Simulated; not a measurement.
# Molecular dynamics of BH2F3 (part 1 of 3)

BH2F3, computed with RKS BLYP-D4/def2-SVP.

It belongs to a series of runs on one base structure; here: dynamics from the highest image of the converged band. Figures and captions count atoms from 1; the log counts them from 0 in places.

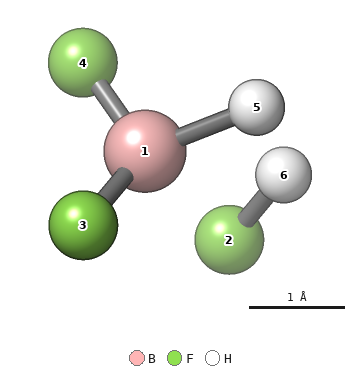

The starting structure (ball-and-stick view, seen at a tilt; atoms are numbered from 1 in the order of the input). Bond lengths as drawn: B–F 1.34 Å, B–H 1.36 Å and F–H 1.16 Å.

### Input file
```yaml
crystal:
  periodic: [false, false, false]
  atoms:
    - { symbol: B, position_ang: [0.013765, -0.257419, -0.004497] }
    - { symbol: F, position_ang: [0.010409, 0.082366, 1.603648] }
    - { symbol: F, position_ang: [1.163434, 0.153426, -0.546966] }
    - { symbol: F, position_ang: [-1.156764, 0.099566, -0.540438] }
    - { symbol: H, position_ang: [0.045184, -1.570756, 0.336133] }
    - { symbol: H, position_ang: [0.035371, -1.033081, 1.28632] }
basis:
  gaussian: { orbitals: def2-SVP }
hamiltonian:
  xc: blyp
  dispersion: d4
md:
  timestep: 0.5
  n_steps: 200
  ensemble: nve
  temperature: 100.0
  initial_velocities: maxwell_boltzmann
  seed: 5307
```

Run on 1 thread of Intel Xeon (Granite Rapids), 32 GiB of memory available, shared host.

Run as:
```bash
dft run input.yaml --threads 1 --pin off --max-ram 2048MiB --backend cpu --events-out ev --progress --plain --runs-dir out
```

### Log
```
Engine: dft, x86_64-unknown-linux-gnu
Functional definition: BLYP
  parameter beta = 0.0042
  parameter a = 0.04918
  parameter b = 0.132
  parameter c = 0.2533
  parameter d = 0.349
  exchange = b88_x(beta = beta)
  correlation = lyp_c(a = a, b = b, c = c, d = d)
714 factors; their error is unknown
mean field evaluation 1: about -8851.1347 eV, gradient 4.3e1 eV
mean field evaluation 2: about -8845.1952 eV, gradient 7.7e1 eV
mean field evaluation 4: about -8853.7748 eV, gradient 2.1e0 eV
mean field evaluation 8: about -8853.7732 eV, gradient 1.9e-2 eV
mean field evaluation 16: about -8853.7364 eV, gradient 1.6e-5 eV
mean field -8853.73635545 eV, -325.3688097849 hartree, gradient 1.6e-5 eV, S^2 0.000000; 0 other end points of the search recorded, 0 dependent functions left out
the calculation of the forces begins
reference -8853.73659242 eV, -325.3688184931 hartree; 17, 17 occupied and 49, 49 virtual orbitals, 714 factors
md step     0: t =     0.00 fs  T =   100.0 K  F+E_penalty+E_count = -8853.87520995 eV  E_kin = 0.051704 eV  conserved = -8853.82350595 eV  (26 SCF iters)
these checks for a lower state are left out or cut short: starts, cluster_reference, orbital_swaps, neighbouring_geometries, increment
714 factors; their error is unknown
mean field -8853.73609948 eV, -325.3688003781 hartree, gradient 1.5e-5 eV, S^2 0.000000; 0 other end points of the search recorded, 0 dependent functions left out
the calculation of the forces begins
reference -8853.73633645 eV, -325.3688090865 hartree; 17, 17 occupied and 49, 49 virtual orbitals, 714 factors
md step     1: t =     0.50 fs  T =    99.5 K  F+E_penalty+E_count = -8853.87497443 eV  E_kin = 0.051469 eV  conserved = -8853.82350503 eV  (30 SCF iters)
[... from here on the SCF iterations and repeated set-up lines of each step are left out, up to the last step ...]
md step     2: t =     1.00 fs  T =    98.2 K  F+E_penalty+E_count = -8853.87427850 eV  E_kin = 0.050776 eV  conserved = -8853.82350298 eV  (30 SCF iters)
md step     3: t =     1.50 fs  T =    96.0 K  F+E_penalty+E_count = -8853.87315352 eV  E_kin = 0.049654 eV  conserved = -8853.82349993 eV  (30 SCF iters)
md step     4: t =     2.00 fs  T =    93.1 K  F+E_penalty+E_count = -8853.87164673 eV  E_kin = 0.048151 eV  conserved = -8853.82349608 eV  (30 SCF iters)
md step     5: t =     2.50 fs  T =    89.6 K  F+E_penalty+E_count = -8853.86981824 eV  E_kin = 0.046327 eV  conserved = -8853.82349166 eV  (30 SCF iters)
md step     6: t =     3.00 fs  T =    85.6 K  F+E_penalty+E_count = -8853.86773723 eV  E_kin = 0.044250 eV  conserved = -8853.82348683 eV  (30 SCF iters)
md step     7: t =     3.50 fs  T =    81.2 K  F+E_penalty+E_count = -8853.86547852 eV  E_kin = 0.041997 eV  conserved = -8853.82348197 eV  (30 SCF iters)
md step     8: t =     4.00 fs  T =    76.7 K  F+E_penalty+E_count = -8853.86311864 eV  E_kin = 0.039641 eV  conserved = -8853.82347717 eV  (30 SCF iters)
md step     9: t =     4.50 fs  T =    72.1 K  F+E_penalty+E_count = -8853.86073353 eV  E_kin = 0.037261 eV  conserved = -8853.82347252 eV  (30 SCF iters)
md step    10: t =     5.00 fs  T =    67.6 K  F+E_penalty+E_count = -8853.85839713 eV  E_kin = 0.034929 eV  conserved = -8853.82346841 eV  (30 SCF iters)
md step    11: t =     5.50 fs  T =    63.3 K  F+E_penalty+E_count = -8853.85617965 eV  E_kin = 0.032716 eV  conserved = -8853.82346407 eV  (30 SCF iters)
md step    12: t =     6.00 fs  T =    59.4 K  F+E_penalty+E_count = -8853.85415049 eV  E_kin = 0.030691 eV  conserved = -8853.82345973 eV  (30 SCF iters)
md step    13: t =     6.50 fs  T =    55.9 K  F+E_penalty+E_count = -8853.85237854 eV  E_kin = 0.028923 eV  conserved = -8853.82345525 eV  (30 SCF iters)
md step    14: t =     7.00 fs  T =    53.2 K  F+E_penalty+E_count = -8853.85093498 eV  E_kin = 0.027485 eV  conserved = -8853.82345043 eV  (30 SCF iters)
md step    15: t =     7.50 fs  T =    51.2 K  F+E_penalty+E_count = -8853.84989618 eV  E_kin = 0.026451 eV  conserved = -8853.82344510 eV  (30 SCF iters)
md step    16: t =     8.00 fs  T =    50.1 K  F+E_penalty+E_count = -8853.84934666 eV  E_kin = 0.025908 eV  conserved = -8853.82343907 eV  (30 SCF iters)
md step    17: t =     8.50 fs  T =    50.2 K  F+E_penalty+E_count = -8853.84938203 eV  E_kin = 0.025950 eV  conserved = -8853.82343218 eV  (25 SCF iters)
md step    18: t =     9.00 fs  T =    51.6 K  F+E_penalty+E_count = -8853.85011166 eV  E_kin = 0.026687 eV  conserved = -8853.82342429 eV  (30 SCF iters)
md step    19: t =     9.50 fs  T =    54.6 K  F+E_penalty+E_count = -8853.85166130 eV  E_kin = 0.028246 eV  conserved = -8853.82341527 eV  (30 SCF iters)
md step    20: t =    10.00 fs  T =    59.5 K  F+E_penalty+E_count = -8853.85417548 eV  E_kin = 0.030770 eV  conserved = -8853.82340500 eV  (30 SCF iters)
md step    21: t =    10.50 fs  T =    66.6 K  F+E_penalty+E_count = -8853.85781991 eV  E_kin = 0.034427 eV  conserved = -8853.82339340 eV  (30 SCF iters)
md step    22: t =    11.00 fs  T =    76.2 K  F+E_penalty+E_count = -8853.86278351 eV  E_kin = 0.039403 eV  conserved = -8853.82338044 eV  (30 SCF iters)
md step    23: t =    11.50 fs  T =    88.8 K  F+E_penalty+E_count = -8853.86928021 eV  E_kin = 0.045914 eV  conserved = -8853.82336615 eV  (30 SCF iters)
md step    24: t =    12.00 fs  T =   104.8 K  F+E_penalty+E_count = -8853.87754994 eV  E_kin = 0.054199 eV  conserved = -8853.82335064 eV  (30 SCF iters)
md step    25: t =    12.50 fs  T =   124.8 K  F+E_penalty+E_count = -8853.88785891 eV  E_kin = 0.064525 eV  conserved = -8853.82333407 eV  (29 SCF iters)
md step    26: t =    13.00 fs  T =   149.3 K  F+E_penalty+E_count = -8853.90049941 eV  E_kin = 0.077183 eV  conserved = -8853.82331641 eV  (29 SCF iters)
md step    27: t =    13.50 fs  T =   178.9 K  F+E_penalty+E_count = -8853.91579097 eV  E_kin = 0.092493 eV  conserved = -8853.82329786 eV  (29 SCF iters)
md step    28: t =    14.00 fs  T =   214.3 K  F+E_penalty+E_count = -8853.93408058 eV  E_kin = 0.110801 eV  conserved = -8853.82327920 eV  (29 SCF iters, 3 dispersion substeps)
md step    29: t =    14.50 fs  T =   256.2 K  F+E_penalty+E_count = -8853.95574561 eV  E_kin = 0.132484 eV  conserved = -8853.82326211 eV  (28 SCF iters, 3 dispersion substeps)
md step    30: t =    15.00 fs  T =   305.5 K  F+E_penalty+E_count = -8853.98118102 eV  E_kin = 0.157933 eV  conserved = -8853.82324785 eV  (27 SCF iters, 3 dispersion substeps)
md step    31: t =    15.50 fs  T =   362.7 K  F+E_penalty+E_count = -8854.01077657 eV  E_kin = 0.187539 eV  conserved = -8853.82323763 eV  (27 SCF iters, 3 dispersion substeps)
md step    32: t =    16.00 fs  T =   428.7 K  F+E_penalty+E_count = -8854.04489140 eV  E_kin = 0.221660 eV  conserved = -8853.82323101 eV  (27 SCF iters, 3 dispersion substeps)
md step    33: t =    16.50 fs  T =   504.1 K  F+E_penalty+E_count = -8854.08385624 eV  E_kin = 0.260631 eV  conserved = -8853.82322541 eV  (28 SCF iters, 3 dispersion substeps)
md step    34: t =    17.00 fs  T =   589.5 K  F+E_penalty+E_count = -8854.12801838 eV  E_kin = 0.304802 eV  conserved = -8853.82321655 eV  (28 SCF iters, 3 dispersion substeps)
md step    35: t =    17.50 fs  T =   685.8 K  F+E_penalty+E_count = -8854.17781146 eV  E_kin = 0.354611 eV  conserved = -8853.82320036 eV  (25 SCF iters, 3 dispersion substeps)
md step    36: t =    18.00 fs  T =   794.2 K  F+E_penalty+E_count = -8854.23380425 eV  E_kin = 0.410626 eV  conserved = -8853.82317843 eV  (27 SCF iters, 3 dispersion substeps)
md step    37: t =    18.50 fs  T =   915.8 K  F+E_penalty+E_count = -8854.29666185 eV  E_kin = 0.473501 eV  conserved = -8853.82316134 eV  (28 SCF iters, 3 dispersion substeps)
md step    38: t =    19.00 fs  T =  1051.8 K  F+E_penalty+E_count = -8854.36697655 eV  E_kin = 0.543808 eV  conserved = -8853.82316805 eV  (28 SCF iters, 3 dispersion substeps)
md step    39: t =    19.50 fs  T =  1202.6 K  F+E_penalty+E_count = -8854.44498887 eV  E_kin = 0.621772 eV  conserved = -8853.82321649 eV  (28 SCF iters, 3 dispersion substeps)
md step    40: t =    20.00 fs  T =  1367.3 K  F+E_penalty+E_count = -8854.53028419 eV  E_kin = 0.706972 eV  conserved = -8853.82331223 eV  (28 SCF iters, 3 dispersion substeps)
md step    41: t =    20.50 fs  T =  1543.6 K  F+E_penalty+E_count = -8854.62154558 eV  E_kin = 0.798104 eV  conserved = -8853.82344179 eV  (28 SCF iters, 3 dispersion substeps)
md step    42: t =    21.00 fs  T =  1727.2 K  F+E_penalty+E_count = -8854.71659087 eV  E_kin = 0.893016 eV  conserved = -8853.82357467 eV  (28 SCF iters, 3 dispersion substeps)
md step    43: t =    21.50 fs  T =  1913.5 K  F+E_penalty+E_count = -8854.81302787 eV  E_kin = 0.989345 eV  conserved = -8853.82368247 eV  (27 SCF iters, 3 dispersion substeps)
md step    44: t =    22.00 fs  T =  2099.1 K  F+E_penalty+E_count = -8854.90906014 eV  E_kin = 1.085300 eV  conserved = -8853.82376052 eV  (27 SCF iters, 3 dispersion substeps)
md step    45: t =    22.50 fs  T =  2281.8 K  F+E_penalty+E_count = -8855.00361612 eV  E_kin = 1.179789 eV  conserved = -8853.82382693 eV  (27 SCF iters, 3 dispersion substeps)
md step    46: t =    23.00 fs  T =  2460.2 K  F+E_penalty+E_count = -8855.09592063 eV  E_kin = 1.272012 eV  conserved = -8853.82390861 eV  (27 SCF iters, 3 dispersion substeps)
md step    47: t =    23.50 fs  T =  2632.2 K  F+E_penalty+E_count = -8855.18499630 eV  E_kin = 1.360971 eV  conserved = -8853.82402569 eV  (27 SCF iters, 3 dispersion substeps)
md step    48: t =    24.00 fs  T =  2795.1 K  F+E_penalty+E_count = -8855.26933898 eV  E_kin = 1.445156 eV  conserved = -8853.82418274 eV  (27 SCF iters, 3 dispersion substeps)
md step    49: t =    24.50 fs  T =  2944.6 K  F+E_penalty+E_count = -8855.34685596 eV  E_kin = 1.522493 eV  conserved = -8853.82436259 eV  (27 SCF iters, 3 dispersion substeps)
md step    50: t =    25.00 fs  T =  3076.4 K  F+E_penalty+E_count = -8855.41512575 eV  E_kin = 1.590597 eV  conserved = -8853.82452890 eV  (27 SCF iters, 3 dispersion substeps)
md step    51: t =    25.50 fs  T =  3186.0 K  F+E_penalty+E_count = -8855.47194541 eV  E_kin = 1.647305 eV  conserved = -8853.82463993 eV  (26 SCF iters, 3 dispersion substeps)
md step    52: t =    26.00 fs  T =  3271.1 K  F+E_penalty+E_count = -8855.51595314 eV  E_kin = 1.691281 eV  conserved = -8853.82467237 eV  (27 SCF iters, 3 dispersion substeps)
md step    53: t =    26.50 fs  T =  3331.2 K  F+E_penalty+E_count = -8855.54697506 eV  E_kin = 1.722339 eV  conserved = -8853.82463622 eV  (27 SCF iters, 3 dispersion substeps)
md step    54: t =    27.00 fs  T =  3367.8 K  F+E_penalty+E_count = -8855.56586781 eV  E_kin = 1.741300 eV  conserved = -8853.82456733 eV  (25 SCF iters, 3 dispersion substeps)
md step    55: t =    27.50 fs  T =  3383.7 K  F+E_penalty+E_count = -8855.57398532 eV  E_kin = 1.749490 eV  conserved = -8853.82449486 eV  (26 SCF iters, 3 dispersion substeps)
md step    56: t =    28.00 fs  T =  3381.4 K  F+E_penalty+E_count = -8855.57275308 eV  E_kin = 1.748343 eV  conserved = -8853.82441055 eV  (26 SCF iters, 3 dispersion substeps)
md step    57: t =    28.50 fs  T =  3364.3 K  F+E_penalty+E_count = -8855.56376690 eV  E_kin = 1.739484 eV  conserved = -8853.82428278 eV  (26 SCF iters, 3 dispersion substeps)
md step    58: t =    29.00 fs  T =  3336.7 K  F+E_penalty+E_count = -8855.54927319 eV  E_kin = 1.725191 eV  conserved = -8853.82408259 eV  (27 SCF iters, 3 dispersion substeps)
md step    59: t =    29.50 fs  T =  3304.8 K  F+E_penalty+E_count = -8855.53255911 eV  E_kin = 1.708735 eV  conserved = -8853.82382424 eV  (26 SCF iters, 3 dispersion substeps)
md step    60: t =    30.00 fs  T =  3276.7 K  F+E_penalty+E_count = -8855.51772975 eV  E_kin = 1.694165 eV  conserved = -8853.82356522 eV  (26 SCF iters, 3 dispersion substeps)
md step    61: t =    30.50 fs  T =  3259.9 K  F+E_penalty+E_count = -8855.50885559 eV  E_kin = 1.685484 eV  conserved = -8853.82337135 eV  (25 SCF iters, 3 dispersion substeps)
md step    62: t =    31.00 fs  T =  3260.1 K  F+E_penalty+E_count = -8855.50892437 eV  E_kin = 1.685619 eV  conserved = -8853.82330498 eV  (25 SCF iters, 3 dispersion substeps)
md step    63: t =    31.50 fs  T =  3279.3 K  F+E_penalty+E_count = -8855.51892048 eV  E_kin = 1.695525 eV  conserved = -8853.82339539 eV  (25 SCF iters, 3 dispersion substeps)
md step    64: t =    32.00 fs  T =  3314.6 K  F+E_penalty+E_count = -8855.53740879 eV  E_kin = 1.713791 eV  conserved = -8853.82361774 eV  (24 SCF iters, 3 dispersion substeps)
md step    65: t =    32.50 fs  T =  3359.4 K  F+E_penalty+E_count = -8855.56087315 eV  E_kin = 1.736962 eV  conserved = -8853.82391138 eV  (24 SCF iters, 3 dispersion substeps)
md step    66: t =    33.00 fs  T =  3404.7 K  F+E_penalty+E_count = -8855.58460199 eV  E_kin = 1.760392 eV  conserved = -8853.82421021 eV  (25 SCF iters, 3 dispersion substeps)
md step    67: t =    33.50 fs  T =  3441.3 K  F+E_penalty+E_count = -8855.60376030 eV  E_kin = 1.779309 eV  conserved = -8853.82445139 eV  (27 SCF iters, 3 dispersion substeps)
md step    68: t =    34.00 fs  T =  3461.6 K  F+E_penalty+E_count = -8855.61439307 eV  E_kin = 1.789801 eV  conserved = -8853.82459191 eV  (27 SCF iters, 3 dispersion substeps)
md step    69: t =    34.50 fs  T =  3460.8 K  F+E_penalty+E_count = -8855.61403413 eV  E_kin = 1.789394 eV  conserved = -8853.82463989 eV  (27 SCF iters, 3 dispersion substeps)
md step    70: t =    35.00 fs  T =  3436.8 K  F+E_penalty+E_count = -8855.60159528 eV  E_kin = 1.776955 eV  conserved = -8853.82463992 eV  (27 SCF iters, 3 dispersion substeps)
md step    71: t =    35.50 fs  T =  3388.8 K  F+E_penalty+E_count = -8855.57676578 eV  E_kin = 1.752143 eV  conserved = -8853.82462257 eV  (26 SCF iters, 3 dispersion substeps)
md step    72: t =    36.00 fs  T =  3317.0 K  F+E_penalty+E_count = -8855.53959040 eV  E_kin = 1.715013 eV  conserved = -8853.82457737 eV  (27 SCF iters, 3 dispersion substeps)
md step    73: t =    36.50 fs  T =  3222.5 K  F+E_penalty+E_count = -8855.49062471 eV  E_kin = 1.666157 eV  conserved = -8853.82446805 eV  (27 SCF iters, 3 dispersion substeps)
md step    74: t =    37.00 fs  T =  3108.4 K  F+E_penalty+E_count = -8855.43143322 eV  E_kin = 1.607153 eV  conserved = -8853.82428011 eV  (24 SCF iters, 3 dispersion substeps)
md step    75: t =    37.50 fs  T =  2980.0 K  F+E_penalty+E_count = -8855.36482848 eV  E_kin = 1.540799 eV  conserved = -8853.82402979 eV  (27 SCF iters, 3 dispersion substeps)
md step    76: t =    38.00 fs  T =  2844.8 K  F+E_penalty+E_count = -8855.29462628 eV  E_kin = 1.470868 eV  conserved = -8853.82375834 eV  (27 SCF iters, 3 dispersion substeps)
md step    77: t =    38.50 fs  T =  2710.6 K  F+E_penalty+E_count = -8855.22499952 eV  E_kin = 1.401485 eV  conserved = -8853.82351444 eV  (27 SCF iters, 3 dispersion substeps)
md step    78: t =    39.00 fs  T =  2584.7 K  F+E_penalty+E_count = -8855.15972180 eV  E_kin = 1.336389 eV  conserved = -8853.82333257 eV  (27 SCF iters, 3 dispersion substeps)
md step    79: t =    39.50 fs  T =  2472.5 K  F+E_penalty+E_count = -8855.10160654 eV  E_kin = 1.278380 eV  conserved = -8853.82322648 eV  (27 SCF iters, 3 dispersion substeps)
md step    80: t =    40.00 fs  T =  2377.2 K  F+E_penalty+E_count = -8855.05228115 eV  E_kin = 1.229095 eV  conserved = -8853.82318634 eV  (27 SCF iters, 3 dispersion substeps)
md step    81: t =    40.50 fs  T =  2299.9 K  F+E_penalty+E_count = -8855.01233871 eV  E_kin = 1.189156 eV  conserved = -8853.82318230 eV  (27 SCF iters, 3 dispersion substeps)
md step    82: t =    41.00 fs  T =  2240.9 K  F+E_penalty+E_count = -8854.98180366 eV  E_kin = 1.158627 eV  conserved = -8853.82317714 eV  (27 SCF iters, 3 dispersion substeps)
md step    83: t =    41.50 fs  T =  2200.1 K  F+E_penalty+E_count = -8854.96070205 eV  E_kin = 1.137553 eV  conserved = -8853.82314867 eV  (27 SCF iters, 3 dispersion substeps)
md step    84: t =    42.00 fs  T =  2178.3 K  F+E_penalty+E_count = -8854.94939916 eV  E_kin = 1.126292 eV  conserved = -8853.82310691 eV  (27 SCF iters, 3 dispersion substeps)
md step    85: t =    42.50 fs  T =  2176.5 K  F+E_penalty+E_count = -8854.94844281 eV  E_kin = 1.125351 eV  conserved = -8853.82309188 eV  (28 SCF iters, 3 dispersion substeps)
md step    86: t =    43.00 fs  T =  2194.8 K  F+E_penalty+E_count = -8854.95796807 eV  E_kin = 1.134824 eV  conserved = -8853.82314413 eV  (28 SCF iters, 3 dispersion substeps)
md step    87: t =    43.50 fs  T =  2231.6 K  F+E_penalty+E_count = -8854.97711162 eV  E_kin = 1.153844 eV  conserved = -8853.82326775 eV  (28 SCF iters, 3 dispersion substeps)
md step    88: t =    44.00 fs  T =  2283.3 K  F+E_penalty+E_count = -8855.00395884 eV  E_kin = 1.180535 eV  conserved = -8853.82342365 eV  (28 SCF iters, 3 dispersion substeps)
md step    89: t =    44.50 fs  T =  2345.2 K  F+E_penalty+E_count = -8855.03612000 eV  E_kin = 1.212560 eV  conserved = -8853.82355970 eV  (28 SCF iters, 3 dispersion substeps)
md step    90: t =    45.00 fs  T =  2413.5 K  F+E_penalty+E_count = -8855.07150888 eV  E_kin = 1.247862 eV  conserved = -8853.82364644 eV  (28 SCF iters, 3 dispersion substeps)
md step    91: t =    45.50 fs  T =  2485.5 K  F+E_penalty+E_count = -8855.10879021 eV  E_kin = 1.285100 eV  conserved = -8853.82369032 eV  (27 SCF iters, 3 dispersion substeps)
md step    92: t =    46.00 fs  T =  2559.9 K  F+E_penalty+E_count = -8855.14728657 eV  E_kin = 1.323565 eV  conserved = -8853.82372147 eV  (24 SCF iters, 3 dispersion substeps)
md step    93: t =    46.50 fs  T =  2635.7 K  F+E_penalty+E_count = -8855.18651919 eV  E_kin = 1.362747 eV  conserved = -8853.82377172 eV  (25 SCF iters, 3 dispersion substeps)
md step    94: t =    47.00 fs  T =  2711.3 K  F+E_penalty+E_count = -8855.22571338 eV  E_kin = 1.401855 eV  conserved = -8853.82385797 eV  (26 SCF iters, 3 dispersion substeps)
md step    95: t =    47.50 fs  T =  2784.2 K  F+E_penalty+E_count = -8855.26353230 eV  E_kin = 1.439557 eV  conserved = -8853.82397513 eV  (25 SCF iters, 3 dispersion substeps)
md step    96: t =    48.00 fs  T =  2851.0 K  F+E_penalty+E_count = -8855.29816085 eV  E_kin = 1.474066 eV  conserved = -8853.82409486 eV  (25 SCF iters, 3 dispersion substeps)
md step    97: t =    48.50 fs  T =  2908.0 K  F+E_penalty+E_count = -8855.32774067 eV  E_kin = 1.503564 eV  conserved = -8853.82417685 eV  (25 SCF iters, 3 dispersion substeps)
md step    98: t =    49.00 fs  T =  2953.0 K  F+E_penalty+E_count = -8855.35100187 eV  E_kin = 1.526817 eV  conserved = -8853.82418504 eV  (25 SCF iters, 3 dispersion substeps)
md step    99: t =    49.50 fs  T =  2985.7 K  F+E_penalty+E_count = -8855.36781640 eV  E_kin = 1.543706 eV  conserved = -8853.82410997 eV  (25 SCF iters, 3 dispersion substeps)
md step   100: t =    50.00 fs  T =  3008.2 K  F+E_penalty+E_count = -8855.37933930 eV  E_kin = 1.555360 eV  conserved = -8853.82397954 eV  (25 SCF iters, 3 dispersion substeps)
md step   101: t =    50.50 fs  T =  3024.4 K  F+E_penalty+E_count = -8855.38757660 eV  E_kin = 1.563730 eV  conserved = -8853.82384656 eV  (25 SCF iters, 3 dispersion substeps)
md step   102: t =    51.00 fs  T =  3038.2 K  F+E_penalty+E_count = -8855.39459740 eV  E_kin = 1.570846 eV  conserved = -8853.82375172 eV  (25 SCF iters, 3 dispersion substeps)
md step   103: t =    51.50 fs  T =  3052.4 K  F+E_penalty+E_count = -8855.40192987 eV  E_kin = 1.578234 eV  conserved = -8853.82369574 eV  (26 SCF iters, 3 dispersion substeps)
md step   104: t =    52.00 fs  T =  3069.2 K  F+E_penalty+E_count = -8855.41053616 eV  E_kin = 1.586887 eV  conserved = -8853.82364905 eV  (25 SCF iters, 3 dispersion substeps)
md step   105: t =    52.50 fs  T =  3090.0 K  F+E_penalty+E_count = -8855.42123185 eV  E_kin = 1.597645 eV  conserved = -8853.82358733 eV  (25 SCF iters, 3 dispersion substeps)
```

Timing: the BLYP-D4/def2-SVP dynamics run behind this (6 atoms in its input) took 1.8 min (wall time) on one thread of Intel Xeon 6975P-C (Granite Rapids). The machine was shared, so the time is rough. The program was a development build.
